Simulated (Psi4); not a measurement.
**AlH$_{3}$ (charge −1): energy and gradient calculation**

- system: AlH$_{3}$, charge −1, multiplicity 2, SMILES [AlH3-]
- method: HF/3ZaPa-NR, UHF, dispersion D4 (Psi4 1.11)

The geometry comes from this level: GFN2-xTB.

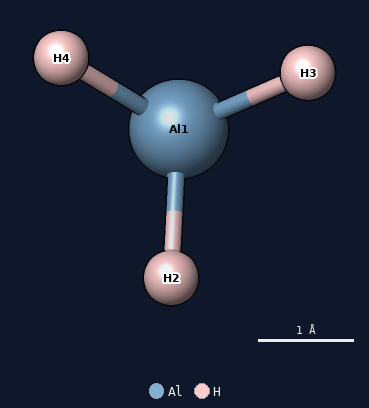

Fig. 1: The structure as given in the input (ball-and-stick view, seen on its broad side; atoms are numbered from 1 in the order of the input). Sticks mark near contacts. Bond lengths as drawn: Al–H 1.68 to 1.69 Å.

The input (calc.py):
```python
import psi4

psi4.set_memory('1600 MB')
psi4.set_num_threads(1)
psi4.core.set_output_file('run.log', False)

mol = psi4.geometry("""
-1 2
Al    -0.161060     0.455350    -0.307260
H      0.471920     0.754070     1.224440
H     -1.350110    -0.683860     0.050500
H      1.039250    -0.525560    -0.967690
""")

psi4.set_options({
    'basis': '3ZaPa-NR',
    'reference': 'uhf',
    'scf_type': 'df',
})

e = psi4.gradient('hf-d4', molecule=mol)
print('gradient / Eh bohr^-1')
print(e.np.round(6))
```

Hardware: 1 thread of Intel Xeon (Granite Rapids), 16 GiB of memory available, shared host.

Launch command:
```bash
python calc.py
```

Output:
```
gradient() will perform analytic gradient computation.

   => Loading Basis Set <=

    Name: 3ZAPA-NR
    Role: ORBITAL
    Keyword: BASIS

   => HF-D4(BJ,EEQ)ATM: Empirical Dispersion <=

        a1 =       0.449592
        a2 =       3.357436
       alp =      16.000000
        s6 =       1.000000
        s8 =       1.616798
        s9 =       1.000000
        ga =       3.000000
        gc =       2.000000
        wf =       6.000000

         ---------------------------------------------------------
                                   SCF
                              UHF Reference
                        1 Threads,   1525 MiB Core
         ---------------------------------------------------------

  ==> Geometry <==

    Molecular point group: c1
    Full point group: C1

    Geometry (in Angstrom), charge = -1, multiplicity = 2:

       Center              X                  Y                   Z               Mass
    ------------   -----------------  -----------------  -----------------  -----------------
         AL          -0.021639090281     0.061178192969    -0.041281341004    26.981538530000
         H            0.611340909719     0.359898192969     1.490418658996     1.007825032230
         H           -1.210689090281    -1.078031807031     0.316478658996     1.007825032230
         H            1.178670909719    -0.919731807031    -0.701711341004     1.007825032230

  Running in c1 symmetry.

  Rotational constants: A =      3.37695  B =      3.37437  C =      2.47179 [cm^-1]
  Rotational constants: A = 101238.55415  B = 101161.02569  C =  74102.52655 [MHz]
  Nuclear repulsion =   12.860409124912710

  Charge       = -1
  Multiplicity = 2
  Electrons    = 17
  Nalpha       = 9
  Nbeta        = 8

  ==> Algorithm <==

  SCF Algorithm Type is DF.
  DIIS enabled.
  MOM disabled.
  Fractional occupation disabled.
  Guess Type is SAD.
  Energy threshold   = 1.00e-08
  Density threshold  = 1.00e-08
  Integral threshold = 1.00e-12

  ==> Primary Basis <==

  Basis Set: 3ZAPA-NR
    Blend: 3ZAPA-NR
    Number of shells: 40
    Number of basis functions: 102
    Number of Cartesian functions: 112
    Spherical Harmonics?: true
    Max angular momentum: 3

   => Loading Basis Set <=

    Name: (3ZAPA-NR AUX)
    Role: JKFIT
    Keyword: DF_BASIS_SCF

  ==> Integral Setup <==

  DFHelper Memory: AOs need 0.036 GiB; user supplied 1.118 GiB.
  SCF_SUBTYPE=INCORE selected. In-core MEM_DF algorithm will be used.
  Using in-core AOs.

  ==> MemDFJK: Density-Fitted J/K Matrices <==

    J tasked:                   Yes
    K tasked:                   Yes
    wK tasked:                   No
    Memory [MiB]:              1144
    Algorithm:                 Core
    Schwarz Cutoff:           1E-12
    Mask sparsity (%):       0.0000
    Fitting Condition:        1E-10

   => Auxiliary Basis Set <=

  Basis Set: (3ZAPA-NR AUX)
    Blend: AUG-CC-PVQZ-JKFIT
    Number of shells: 100
    Number of basis functions: 412
    Number of Cartesian functions: 550
    Spherical Harmonics?: true
    Max angular momentum: 5

  Minimum eigenvalue in the overlap matrix is 6.5062504642E-04.
  Reciprocal condition number of the overlap matrix is 7.6141135954E-05.
    Using symmetric orthogonalization.

  ==> Pre-Iterations <==

  SCF Guess: Superposition of Atomic Densities via on-the-fly atomic UHF (no occupation information).

   -------------------------
    Irrep   Nso     Nmo
   -------------------------
     A        102     102
   -------------------------
    Total     102     102
   -------------------------

  ==> Iterations <==

                           Total Energy        Delta E     RMS |[F,P]|

   @DF-UHF iter SAD:  -242.97381315642662   -2.42974e+02   0.00000e+00
   @DF-UHF iter   1:  -243.60939493422345   -6.35582e-01   1.62876e-03 DIIS/ADIIS
   @DF-UHF iter   2:  -243.64085672742655   -3.14618e-02   4.31392e-04 DIIS/ADIIS
   @DF-UHF iter   3:  -243.64347201543308   -2.61529e-03   1.60883e-04 DIIS/ADIIS
   @DF-UHF iter   4:  -243.64434960255031   -8.77587e-04   4.54731e-05 DIIS
   @DF-UHF iter   5:  -243.64443444640204   -8.48439e-05   1.35051e-05 DIIS
   @DF-UHF iter   6:  -243.64444279367027   -8.34727e-06   5.35229e-06 DIIS
   @DF-UHF iter   7:  -243.64444420864450   -1.41497e-06   2.07400e-06 DIIS
   @DF-UHF iter   8:  -243.64444442444380   -2.15799e-07   5.33190e-07 DIIS
   @DF-UHF iter   9:  -243.64444443558858   -1.11448e-08   2.26997e-07 DIIS
   @DF-UHF iter  10:  -243.64444443763807   -2.04949e-09   8.57530e-08 DIIS
   @DF-UHF iter  11:  -243.64444443795793   -3.19858e-10   1.90415e-08 DIIS
   @DF-UHF iter  12:  -243.64444443797586   -1.79341e-11   7.82777e-09 DIIS
  Energy and wave function converged.

  ==> Post-Iterations <==

   @Spin Contamination Metric:   2.952568598E-03
   @S^2 Expected:                7.500000000E-01
   @S^2 Observed:                7.529525686E-01
   @S   Expected:                5.000000000E-01
   @S   Observed:                5.000000000E-01

    Orbital Energies [Eh]
    ---------------------

    Alpha Occupied:

       1A    -58.250583     2A     -4.662883     3A     -2.980209
       4A     -2.975392     5A     -2.975389     6A     -0.351238
       7A     -0.192615     8A     -0.192560     9A     -0.074265

    Alpha Virtual:

      10A      0.118610    11A      0.118612    12A      0.118826
      13A      0.174906    14A      0.194440    15A      0.194452
      16A      0.214940    17A      0.255978    18A      0.255979
      19A      0.270293    20A      0.270299    21A      0.272784
      22A      0.378036    23A      0.378059    24A      0.385413
      25A      0.422937    26A      0.430648    27A      0.430680
      28A      0.492264    29A      0.503981    30A      0.503999
      31A      0.542051    32A      0.560840    33A      0.560848
      34A      0.580089    35A      0.586203    36A      0.586247
      37A      0.684766    38A      0.684790    39A      0.694320
      40A      0.783346    41A      0.797229    42A      0.797243
      43A      0.852996    44A      0.907901    45A      0.907918
      46A      1.199362    47A      1.199437    48A      1.206862
      49A      1.216783    50A      1.216832    51A      1.268059
      52A      1.290625    53A      1.302019    54A      1.302153
      55A      1.423018    56A      1.423045    57A      1.425054
      58A      1.461494    59A      1.588870    60A      1.588917
      61A      1.629329    62A      1.659308    63A      1.677527
      64A      1.677544    65A      1.764610    66A      1.764662
      67A      1.892110    68A      2.047827    69A      2.048260
      70A      3.042062    71A      3.165694    72A      3.165754
      73A      3.516940    74A      3.677759    75A      3.677843
      76A      3.719121    77A      3.751568    78A      3.751619
      79A      3.753028    80A      3.815923    81A      3.815981
      82A      3.903858    83A      3.904022    84A      3.922850
      85A      4.099494    86A      4.106108    87A      4.106639
      88A      4.169592    89A      4.362758    90A      4.363128
      91A      4.494041    92A      4.811859    93A      4.812018
      94A      5.064417    95A      5.093958    96A      5.093986
      97A      5.177151    98A      5.231574    99A      5.231841
     100A      5.465655   101A      5.465709   102A      5.603721

    Beta Occupied:

       1A    -58.247361     2A     -4.656986     3A     -2.973123
       4A     -2.973120     5A     -2.968686     6A     -0.325389
       7A     -0.185094     8A     -0.185036

    Beta Virtual:

       9A      0.117133    10A      0.119058    11A      0.119059
      12A      0.175900    13A      0.194719    14A      0.194731
      15A      0.195156    16A      0.261863    17A      0.271670
      18A      0.271678    19A      0.277188    20A      0.277190
      21A      0.294722    22A      0.381286    23A      0.381312
      24A      0.407914    25A      0.427764    26A      0.445649
      27A      0.445688    28A      0.508753    29A      0.513146
      30A      0.513169    31A      0.542837    32A      0.583520
      33A      0.583531    34A      0.591027    35A      0.591059
      36A      0.628720    37A      0.697400    38A      0.697429
      39A      0.705422    40A      0.795062    41A      0.800639
      42A      0.800651    43A      0.856561    44A      0.916340
      45A      0.916362    46A      1.205254    47A      1.205334
      48A      1.229742    49A      1.230286    50A      1.230343
      51A      1.269512    52A      1.312421    53A      1.318239
      54A      1.318370    55A      1.434396    56A      1.434433
      57A      1.443872    58A      1.478309    59A      1.596031
      60A      1.596085    61A      1.635964    62A      1.663431
      63A      1.685290    64A      1.685305    65A      1.771636
      66A      1.771669    67A      1.896356    68A      2.051799
      69A      2.052227    70A      3.046226    71A      3.168708
      72A      3.168768    73A      3.525163    74A      3.679180
      75A      3.679265    76A      3.721355    77A      3.753052
      78A      3.753103    79A      3.754521    80A      3.818838
      81A      3.818894    82A      3.906381    83A      3.906549
      84A      3.924572    85A      4.101227    86A      4.107144
      87A      4.107674    88A      4.172226    89A      4.364574
      90A      4.364944    91A      4.496624    92A      4.814308
      93A      4.814464    94A      5.066433    95A      5.096130
      96A      5.096158    97A      5.179293    98A      5.233378
      99A      5.233644   100A      5.467601   101A      5.467656
     102A      5.606041

    Final Occupation by Irrep:
              A
    DOCC [     8 ]
    SOCC [     1 ]
    NA   [     9 ]
    NB   [     8 ]

  @DF-UHF Final Energy:  -243.64444443797586

   => Energetics <=

    Nuclear Repulsion Energy =             12.8604091249127102
    One-Electron Energy =                -367.8206584353906692
    Two-Electron Energy =                 111.3253632711360126
    Total Energy =                       -243.6444444379758636

  UHF NO Occupations:
  HONO-2 :    7  A 1.9998293
  HONO-1 :    8  A 1.9988672
  HONO-0 :    9  A 1.0000000
  LUNO+0 :   10  A 0.0011328
  LUNO+1 :   11  A 0.0001707
  LUNO+2 :   12  A 0.0001707
  LUNO+3 :   13  A 0.0000020

Computation Completed

Properties will be evaluated at   0.000000,   0.000000,   0.000000 [a0]

Properties computed using the SCF density matrix

 Multipole Moments:

 ------------------------------------------------------------------------------------
     Multipole            Electronic (a.u.)      Nuclear  (a.u.)        Total (a.u.)
 ------------------------------------------------------------------------------------

 L = 1.  Multiply by 2.5417464519 to convert [e a0] to [Debye]
 Dipole X            :         -0.6714685            0.5631659           -0.1083026
 Dipole Y            :          1.9003962           -1.5921867            0.3082095
 Dipole Z            :         -1.2810782            1.0743632           -0.2067150
 Magnitude           :                                                    0.3865924

 ------------------------------------------------------------------------------------

	total time  =          2 seconds =       0.03 minutes

         ------------------------------------------------------------
                                   SCF GRAD
         ------------------------------------------------------------

  ==> Geometry <==

    Molecular point group: c1
    Full point group: C1

    Geometry (in Angstrom), charge = -1, multiplicity = 2:

       Center              X                  Y                   Z               Mass
    ------------   -----------------  -----------------  -----------------  -----------------
         AL          -0.021639090281     0.061178192969    -0.041281341004    26.981538530000
         H            0.611340909719     0.359898192969     1.490418658996     1.007825032230
         H           -1.210689090281    -1.078031807031     0.316478658996     1.007825032230
         H            1.178670909719    -0.919731807031    -0.701711341004     1.007825032230

  Nuclear repulsion =   12.860409124912710

  ==> Basis Set <==

  Basis Set: 3ZAPA-NR
    Blend: 3ZAPA-NR
    Number of shells: 40
    Number of basis functions: 102
    Number of Cartesian functions: 112
    Spherical Harmonics?: true
    Max angular momentum: 3

  ==> DFJKGrad: Density-Fitted SCF Gradients <==

    Gradient:                    1
    J tasked:                  Yes
    K tasked:                  Yes
    wK tasked:                  No
    Integrals threads:           1
    Memory [MiB]:             1144
    Schwarz Cutoff:          1E-12
    Fitting Condition:       1E-10

   => Auxiliary Basis Set <=

  Basis Set: (3ZAPA-NR AUX)
    Blend: AUG-CC-PVQZ-JKFIT
    Number of shells: 100
    Number of basis functions: 412
    Number of Cartesian functions: 550
    Spherical Harmonics?: true
    Max angular momentum: 5

  -Total Gradient:
     Atom            X                  Y                   Z
    ------   -----------------  -----------------  -----------------
       1       -0.009919206308     0.028237556009    -0.018932225902
       2        0.003803033679    -0.008298584094     0.007630305315
       3        0.001540160300    -0.010077428673     0.006295267490
       4        0.004576012329    -0.009861543242     0.005006653096

	total time  =          1 seconds =       0.02 minutes
```

Key numbers:

- outcome: converged
- total energy: −243.644444 hartree
- dispersion energy: −0.009558 hartree
- basis functions: 102
- largest force: 1.821 eV/Å
- ⟨S²⟩: 0.753
- wall time: 3.3 s
- peak memory: 0.28 GiB
